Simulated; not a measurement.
**C₂H₅Si (charge +1): nudged elastic band**

- system: C₂H₅Si, charge +1
- method: RKS r2SCAN-D4/def2-SVP

One setting was made poor on purpose. It belongs to a series of runs on one base structure; here: band between the two ends. Figures and captions count atoms from 1; the log counts them from 0 in places.

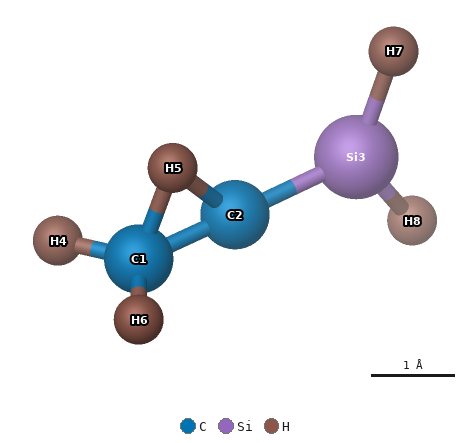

Figure 1. The structure as given in the input (ball-and-stick view, seen at a tilt; atoms are numbered from 1 in the order of the input). Bond lengths as drawn: C–C 1.36 Å, C–H 1.10 to 1.35 Å, C–Si 1.72 Å and H–Si 1.47 Å.

**Results in brief**

```json
{"quantity": "outcome", "value": "converged"}
{"quantity": "highest image above the start", "value": "0.074 eV"}
{"quantity": "highest image above the end", "value": "0.074 eV"}
{"quantity": "hardware", "value": "1 thread of Intel Xeon @ 2.50GHz (Skylake/Cascade Lake), 176 GiB of memory available, shared host"}
{"quantity": "wall time", "value": "11 min"}
{"quantity": "peak memory", "value": "0.17 GiB"}
```

**Notes**

A deliberately poor setting: straight start. Whether the highest image is a saddle point, and of what order, was not checked.

**Input**
```yaml
crystal:
  periodic: [false, false, false]
  atoms:
    - { symbol: C, position_ang: [-0.928954, 1.008253, -0.406377] }
    - { symbol: C, position_ang: [-0.148349, -0.028924, 0.010385] }
    - { symbol: Si, position_ang: [0.858812, -1.324067, 0.532857] }
    - { symbol: H, position_ang: [-1.285332, 1.079024, -1.44961] }
    - { symbol: H, position_ang: [0.335408, 1.14639, -0.456794] }
    - { symbol: H, position_ang: [-1.292934, 1.77682, 0.298447] }
    - { symbol: H, position_ang: [2.319057, -1.135628, 0.463594] }
    - { symbol: H, position_ang: [0.142282, -2.521858, 1.007507] }
total_charge: 1
basis:
  gaussian: { orbitals: def2-SVP }
hamiltonian:
  xc: r2scan
  dispersion: d4
neb:
  order_check: false
  images: 9
  f_tol: 0.05
  max_iterations: 51
  initial_path: linear
  final_atoms:
    - { symbol: C, position_ang: [-0.63760785, 1.18799536, -0.47685231] }
    - { symbol: C, position_ang: [0.08639737, 0.11584573, -0.04605412] }
    - { symbol: Si, position_ang: [0.97781908, -1.2509734, 0.50392146] }
    - { symbol: H, position_ang: [-0.91757259, 2.00865731, 0.20746747] }
    - { symbol: H, position_ang: [-1.26598075, 0.15796541, -0.07017506] }
    - { symbol: H, position_ang: [-0.90819674, 1.3127153, -1.54053159] }
    - { symbol: H, position_ang: [2.4438667, -1.10471731, 0.45377055] }
    - { symbol: H, position_ang: [0.22126478, -2.4274784, 0.96846259] }
```

Launched with:
```bash
dft run input.yaml --threads 1 --pin off --max-ram 2048MiB --backend cpu --events-out ev --progress --plain --runs-dir out
```

**Log**
```
Engine: dft, x86_64-unknown-linux-gnu
Functional definition: r2SCAN
  parameter k0 = 0.174
  parameter k1 = 0.065
  parameter a1 = 4.9479
  exchange = r2scan_x(k0 = k0, k1 = k1, a1 = a1)
  correlation = r2scan_c
802 factors; their error is unknown
mean field evaluation 1: about -10001.9349 eV, gradient 6.8e1 eV
mean field evaluation 2: about -9966.5764 eV, gradient 1.1e2 eV
mean field evaluation 4: about -10014.9084 eV, gradient 1.4e1 eV
mean field evaluation 8: about -10015.5170 eV, gradient 1.8e-1 eV
mean field evaluation 16: about -10015.4654 eV, gradient 8.6e-5 eV
mean field -10015.46540328 eV, -368.0615648442 hartree, gradient 1.2e-5 eV, S^2 0.000000; 0 other end points of the search recorded, 0 dependent functions left out
the calculation of the forces begins
reference -10015.46541220 eV, -368.0615651720 hartree; 15, 15 occupied and 56, 56 virtual orbitals, 802 factors
802 factors; their error is unknown
mean field evaluation 32: about -10015.4654 eV, gradient 1.5e-3 eV
mean field -10015.46541055 eV, -368.0615651113 hartree, gradient 1.2e-5 eV, S^2 0.000000; 0 other end points of the search recorded, 0 dependent functions left out
[... from here on the field's lines of each further geometry are left out, up to the last ...]
NEB iter   1: max|band force component| = 7.695e-1 eV/Å  barrier→ = 2.0999 eV  barrier← = 2.0999 eV  Δτ_max = 0.1011 Å  (360 SCF iters)
NEB iter   2: max|band force component| = 8.146e-1 eV/Å  barrier→ = 1.9806 eV  barrier← = 1.9806 eV  CI = image 5  Δτ_max = 0.1084 Å  (296 SCF iters)
NEB iter   3: max|band force component| = 9.430e-1 eV/Å  barrier→ = 2.0138 eV  barrier← = 2.0138 eV  CI = image 5  Δτ_max = 0.0544 Å  (295 SCF iters)
NEB iter   4: max|band force component| = 8.957e-1 eV/Å  barrier→ = 1.9609 eV  barrier← = 1.9609 eV  CI = image 5  Δτ_max = 0.0545 Å  (307 SCF iters)
NEB iter   5: max|band force component| = 7.945e-1 eV/Å  barrier→ = 1.8635 eV  barrier← = 1.8635 eV  CI = image 5  Δτ_max = 0.0546 Å  (300 SCF iters)
NEB iter   6: max|band force component| = 1.056e0 eV/Å  barrier→ = 1.7340 eV  barrier← = 1.7340 eV  CI = image 5  Δτ_max = 0.0274 Å  (310 SCF iters)
NEB iter   7: max|band force component| = 9.452e-1 eV/Å  barrier→ = 1.6441 eV  barrier← = 1.6441 eV  CI = image 5  Δτ_max = 0.0546 Å  (294 SCF iters)
NEB iter   8: max|band force component| = 1.178e0 eV/Å  barrier→ = 1.4765 eV  barrier← = 1.4765 eV  CI = image 5  Δτ_max = 0.0546 Å  (275 SCF iters)
NEB iter   9: max|band force component| = 1.623e0 eV/Å  barrier→ = 1.3097 eV  barrier← = 1.3097 eV  CI = image 5  Δτ_max = 0.1094 Å  (274 SCF iters)
NEB iter  10: max|band force component| = 1.483e0 eV/Å  barrier→ = 0.9956 eV  barrier← = 0.9956 eV  CI = image 5  Δτ_max = 0.0545 Å  (273 SCF iters)
NEB iter  11: max|band force component| = 1.557e0 eV/Å  barrier→ = 0.8403 eV  barrier← = 0.8403 eV  CI = image 5  Δτ_max = 0.0545 Å  (265 SCF iters)
NEB iter  12: max|band force component| = 1.373e0 eV/Å  barrier→ = 0.6947 eV  barrier← = 0.6947 eV  CI = image 5  Δτ_max = 0.1103 Å  (262 SCF iters)
NEB iter  13: max|band force component| = 1.170e0 eV/Å  barrier→ = 0.4445 eV  barrier← = 0.4445 eV  CI = image 5  Δτ_max = 0.1085 Å  (268 SCF iters)
NEB iter  14: max|band force component| = 2.182e0 eV/Å  barrier→ = 0.3292 eV  barrier← = 0.3292 eV  CI = image 6  Δτ_max = 0.1080 Å  (265 SCF iters)
NEB iter  15: max|band force component| = 8.080e-1 eV/Å  barrier→ = 0.3895 eV  barrier← = 0.3895 eV  CI = image 5  Δτ_max = 0.1970 Å  (262 SCF iters)
NEB iter  16: max|band force component| = 5.906e-1 eV/Å  barrier→ = 0.1306 eV  barrier← = 0.1306 eV  CI = image 5  Δτ_max = 0.1989 Å  (262 SCF iters)
NEB iter  17: max|band force component| = 1.824e0 eV/Å  barrier→ = 0.0953 eV  barrier← = 0.0953 eV  CI = image 6  Δτ_max = 0.0994 Å  (266 SCF iters)
NEB iter  18: max|band force component| = 1.480e0 eV/Å  barrier→ = 0.1265 eV  barrier← = 0.1265 eV  CI = image 6  Δτ_max = 0.1953 Å  (261 SCF iters)
NEB iter  19: max|band force component| = 1.631e0 eV/Å  barrier→ = 0.1205 eV  barrier← = 0.1205 eV  CI = image 5  Δτ_max = 0.1981 Å  (262 SCF iters)
NEB iter  20: max|band force component| = 1.339e0 eV/Å  barrier→ = 0.0899 eV  barrier← = 0.0899 eV  CI = image 7  Δτ_max = 0.1977 Å  (267 SCF iters)
NEB iter  21: max|band force component| = 8.171e0 eV/Å  barrier→ = 1.0592 eV  barrier← = 1.0592 eV  CI = image 5  Δτ_max = 0.1031 Å  (270 SCF iters)
NEB iter  22: max|band force component| = 1.685e0 eV/Å  barrier→ = 0.1484 eV  barrier← = 0.1484 eV  CI = image 5  Δτ_max = 0.0824 Å  (263 SCF iters)
NEB iter  23: max|band force component| = 5.433e-1 eV/Å  barrier→ = 0.0858 eV  barrier← = 0.0858 eV  CI = image 5  Δτ_max = 0.0775 Å  (258 SCF iters)
NEB iter  24: max|band force component| = 1.169e-1 eV/Å  barrier→ = 0.0764 eV  barrier← = 0.0764 eV  CI = image 5  Δτ_max = 0.0969 Å  (260 SCF iters)
NEB iter  25: max|band force component| = 9.955e-2 eV/Å  barrier→ = 0.0747 eV  barrier← = 0.0747 eV  CI = image 5  Δτ_max = 0.0633 Å  (265 SCF iters)
the calculation of the forces begins
reference -10015.40487590 eV, -368.0593405042 hartree; 15, 15 occupied and 56, 56 virtual orbitals, 802 factors
802 factors; their error is unknown
mean field evaluation 2016: about -10015.4386 eV, gradient 1.2e-1 eV
mean field -10015.39085639 eV, -368.0588252966 hartree, gradient 2.4e-5 eV, S^2 0.000000; 1 other end points of the search recorded, 0 dependent functions left out
the calculation of the forces begins
reference -10015.39086549 eV, -368.0588256311 hartree; 15, 15 occupied and 56, 56 virtual orbitals, 802 factors
NEB iter  26: max|band force component| = 4.927e-2 eV/Å  barrier→ = 0.0744 eV  barrier← = 0.0744 eV  CI = image 5  Δτ_max = 0.0000 Å  (526 SCF iters)
```

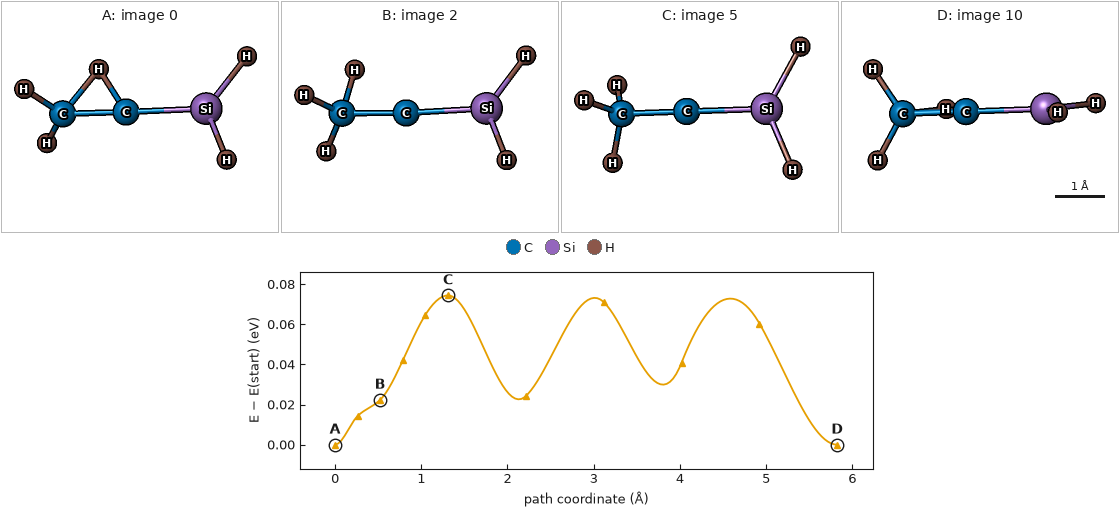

Figure 2. Images of the last band (counted from 0; ball-and-stick, seen at a tilt) above the energy along the path; the line is a cubic interpolation that uses the forces. The highest image is number 5, 0.074 eV above the start and 0.074 eV above the end (the climbing image); start and end have the same energy. The path is 5.83 Å long. The band converged in 26 iterations.

```
Total energy: -10015.41516382 eV, -368.0597185781 hartree
Atom 0 at    -0.696318     1.100000    -0.370468 Å, force     0.000035    -0.003100    -0.016570 eV/Å
Atom 1 at     0.011001    -0.024669     0.059018 Å, force     0.001443    -0.006280     0.005803 eV/Å
Atom 2 at     0.878442    -1.412650     0.589250 Å, force     0.001084     0.006392    -0.000609 eV/Å
Atom 3 at    -1.376208     0.776710    -1.200427 Å, force    -0.009683    -0.005054     0.000313 eV/Å
Atom 4 at    -0.001619     1.718272    -0.996341 Å, force     0.004534     0.001867     0.011601 eV/Å
Atom 5 at    -1.223070     1.704399     0.385930 Å, force     0.005042     0.006091     0.001809 eV/Å
Atom 6 at     2.300832    -1.189270     0.921999 Å, force    -0.005037    -0.000363    -0.000664 eV/Å
Atom 7 at     0.106930    -2.672783     0.611047 Å, force     0.002583     0.000447    -0.001684 eV/Å
Dipole moment:    -0.017712     0.051306    -0.113260 e Å
this run last wrote the band of iteration 26 to [file]
```

**The last band as extended XYZ (Å, eV, eV/Å)**
```
8
Properties=species:S:1:pos:R:3:forces:R:3 image=0 energy=-10015.48958
C    -0.9290    1.0083   -0.4064    0.0083   0.0045  -0.0116
C    -0.1483   -0.0289    0.0104    0.0032   0.0002   0.0033
Si    0.8588   -1.3241    0.5329   -0.0002  -0.0009  -0.0002
H    -1.2853    1.0790   -1.4496   -0.0044   0.0013   0.0048
H     0.3354    1.1464   -0.4568   -0.0023  -0.0045   0.0022
H    -1.2929    1.7768    0.2984   -0.0045   0.0003   0.0011
H     2.3191   -1.1356    0.4636   -0.0011   0.0004  -0.0001
H     0.1423   -2.5219    1.0075    0.0009  -0.0013   0.0005
8
Properties=species:S:1:pos:R:3:forces:R:3 image=1 energy=-10015.47526
C    -0.8659    1.0203   -0.4067   -0.0135  -0.0087   0.0039
C    -0.1414   -0.0647    0.0256   -0.0075   0.0243  -0.0118
Si    0.8709   -1.3618    0.5373    0.0004   0.0021   0.0028
H    -1.2854    1.0398   -1.4279    0.0093   0.0099  -0.0012
H     0.2652    1.3609   -0.5226    0.0082  -0.0326   0.0098
H    -1.3091    1.7218    0.3217   -0.0019   0.0005  -0.0005
H     2.3306   -1.1563    0.4867   -0.0005   0.0027  -0.0058
H     0.1350   -2.5599    0.9858    0.0055   0.0019   0.0028
8
Properties=species:S:1:pos:R:3:forces:R:3 image=2 energy=-10015.46719
C    -0.8169    1.0298   -0.4099   -0.0105  -0.0023  -0.0082
C    -0.0963   -0.0708    0.0247   -0.0062  -0.0097   0.0079
Si    0.8845   -1.3829    0.5577   -0.0077   0.0039  -0.0066
H    -1.3032    0.9816   -1.4013    0.0085   0.0125  -0.0108
H     0.1915    1.5476   -0.6180    0.0152  -0.0134   0.0221
H    -1.3211    1.6643    0.3408   -0.0065  -0.0012  -0.0024
H     2.3478   -1.1913    0.5493    0.0008   0.0062  -0.0173
H     0.1137   -2.5783    0.9567    0.0064   0.0040   0.0154
8
Properties=species:S:1:pos:R:3:forces:R:3 image=3 energy=-10015.44757
C    -0.7840    1.0428   -0.4028   -0.0044  -0.0050  -0.0121
C    -0.0531   -0.0560    0.0394   -0.0180  -0.0077  -0.0060
Si    0.8937   -1.3881    0.5805   -0.0027  -0.0015  -0.0049
H    -1.3375    0.9054   -1.3536    0.0153   0.0247  -0.0244
H     0.1246    1.6299   -0.7592    0.0128  -0.0197   0.0549
H    -1.2997    1.6615    0.3521   -0.0164  -0.0072  -0.0084
H     2.3532   -1.1914    0.6790    0.0091   0.0031  -0.0367
H     0.1028   -2.6041    0.8647    0.0043   0.0134   0.0377
8
Properties=species:S:1:pos:R:3:forces:R:3 image=4 energy=-10015.42483
C    -0.7429    1.0674   -0.3879   -0.0196   0.0016   0.0022
C    -0.0214   -0.0421    0.0533   -0.0018  -0.0182  -0.0048
Si    0.8879   -1.3999    0.5928   -0.0014   0.0033  -0.0051
H    -1.3581    0.8428   -1.2891    0.0093   0.0187  -0.0222
H     0.0631    1.6804   -0.8861    0.0195  -0.0073   0.0331
H    -1.2643    1.6799    0.3666   -0.0149  -0.0068  -0.0073
H     2.3328   -1.1851    0.8083    0.0102   0.0010  -0.0254
H     0.1028   -2.6433    0.7422   -0.0013   0.0076   0.0294
8
Properties=species:S:1:pos:R:3:forces:R:3 image=5 energy=-10015.41516
C    -0.6963    1.1000   -0.3705    0.0000  -0.0031  -0.0166
C     0.0110   -0.0247    0.0590    0.0014  -0.0063   0.0058
Si    0.8784   -1.4126    0.5893    0.0011   0.0064  -0.0006
H    -1.3762    0.7767   -1.2004   -0.0097  -0.0051   0.0003
H    -0.0016    1.7183   -0.9963    0.0045   0.0019   0.0116
H    -1.2231    1.7044    0.3859    0.0050   0.0061   0.0018
H     2.3008   -1.1893    0.9220   -0.0050  -0.0004  -0.0007
H     0.1069   -2.6728    0.6110    0.0026   0.0004  -0.0017
8
Properties=species:S:1:pos:R:3:forces:R:3 image=6 energy=-10015.46537
C    -0.5796    1.1659   -0.4400    0.0199   0.0500  -0.0250
C     0.1076    0.0605    0.0382   -0.0081   0.0187  -0.0003
Si    0.8648   -1.3762    0.6102   -0.0066  -0.0234  -0.0075
H    -1.4191    0.4656   -0.7943    0.0095  -0.0332   0.0067
H    -0.2126    1.6630   -1.3573    0.0092  -0.0050   0.0505
H    -1.0757    1.8258    0.2961   -0.0282  -0.0082  -0.0241
H     2.1243   -1.1526    1.3486    0.0117  -0.0021  -0.0214
H     0.1903   -2.6520    0.2985   -0.0073   0.0032   0.0210
8
Properties=species:S:1:pos:R:3:forces:R:3 image=7 energy=-10015.41847
C    -0.6635    1.0316   -0.5759   -0.0179   0.0005   0.0077
C     0.0396   -0.0438   -0.0303    0.0151  -0.0207   0.0005
Si    0.9164   -1.3600    0.6485   -0.0100   0.0170  -0.0048
H    -1.7559    0.8038   -0.6197   -0.0090   0.0139   0.0100
H    -0.2788    1.4897   -1.5020   -0.0032  -0.0067  -0.0044
H    -0.7025    1.7858    0.2585    0.0236  -0.0045  -0.0103
H     1.9169   -1.0144    1.6790   -0.0138   0.0017   0.0120
H     0.5277   -2.6927    0.1420    0.0152  -0.0012  -0.0108
8
Properties=species:S:1:pos:R:3:forces:R:3 image=8 energy=-10015.44871
C    -0.7994    0.9484   -0.5876    0.0241   0.0271  -0.0126
C    -0.0524   -0.0967   -0.0631    0.0206  -0.0246  -0.0040
Si    0.9226   -1.3177    0.6618   -0.0080   0.0055  -0.0088
H    -1.8782    1.0027   -0.3599    0.0100  -0.0263  -0.0289
H    -0.5061    1.3276   -1.5863    0.0176   0.0370   0.0053
H    -0.2576    1.6886    0.1010   -0.0636  -0.0199   0.0401
H     1.6344   -0.9508    1.9020    0.0453   0.0178  -0.0302
H     0.9367   -2.6021   -0.0679   -0.0460  -0.0167   0.0390
8
Properties=species:S:1:pos:R:3:forces:R:3 image=9 energy=-10015.42918
C    -0.8065    1.0158   -0.4039    0.0011   0.0055   0.0075
C    -0.0066   -0.0275    0.0622   -0.0020   0.0040   0.0153
Si    0.9809   -1.3203    0.6230    0.0030  -0.0020  -0.0045
H    -1.8829    0.9909   -0.1638    0.0039   0.0086   0.0127
H    -0.6738    0.8911   -1.5198   -0.0029  -0.0414   0.0175
H    -0.3351    2.0155   -0.2805    0.0012   0.0308  -0.0382
H     1.4651   -1.1491    2.0091   -0.0216  -0.0214   0.0100
H     1.2589   -2.4165   -0.3262    0.0173   0.0160  -0.0202
8
Properties=species:S:1:pos:R:3:forces:R:3 image=10 energy=-10015.48959
C    -0.7279    1.1424   -0.4587    0.0047  -0.0029   0.0007
C     0.0772    0.1213   -0.0482   -0.0026   0.0028  -0.0006
Si    1.0722   -1.1825    0.4767   -0.0037   0.0044  -0.0019
H    -1.0438    1.9431    0.2335    0.0001  -0.0019   0.0022
H    -1.2751    0.0730   -0.0365   -0.0004   0.0018  -0.0008
H    -1.0342    1.2479   -1.5148    0.0004  -0.0032   0.0000
H     2.5233   -0.9387    0.3880    0.0019  -0.0002   0.0000
H     0.4084   -2.4065    0.9600   -0.0004  -0.0008   0.0002
```
